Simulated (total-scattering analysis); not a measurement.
# Cooling Cu: from the melt to an amorphous solid

Shown are three simulated samples of Cu that differ in temperature. The method: classical molecular dynamics, EAM Cu potential (Mishin et al., Phys. Rev. B 63, 224106 (2001)). Each curve is an average over some 8 ps. The melt was made from a random start and cooled at 100 K/ps.

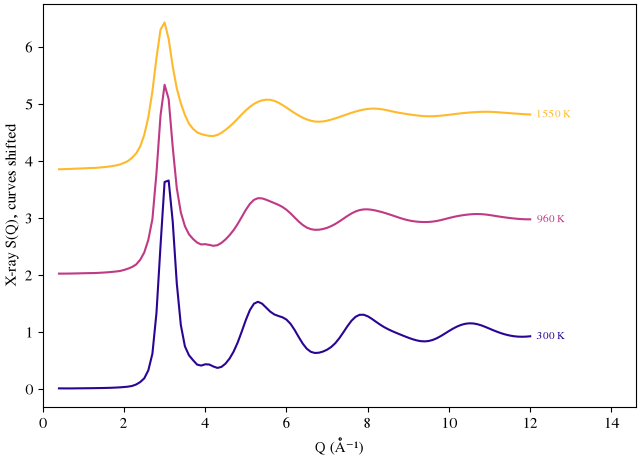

| temperature (K) | density (g/cm³) | highest peak of S(Q) (Å⁻¹) | S there |
| --- | --- | --- | --- |
| 300 | 8.56 | 3.05 | 3.77 |
| 960 | 8.16 | 3.02 | 3.34 |
| 1550 | 7.73 | 2.98 | 2.61 |

On cooling from 1550 to 300 K the highest peak of S(Q) grows from 2.61 to 3.77: the colder the sample, the sharper its local order. The hottest sample is 9.7 % less dense than the coldest. At 300 K the atoms hardly diffuse any more, yet the curve still looks like a liquid's: broad waves and no sharp lines. That is what marks an amorphous solid. So fast a quench leaves no time for crystals; at ordinary rates they may well form.

Cost of the run (LAMMPS, dynamics of 32235 steps in all, Cu, 800 atoms): 41 s of wall time on 1 thread of Intel Xeon Platinum 8488C (Sapphire Rapids), shared host.
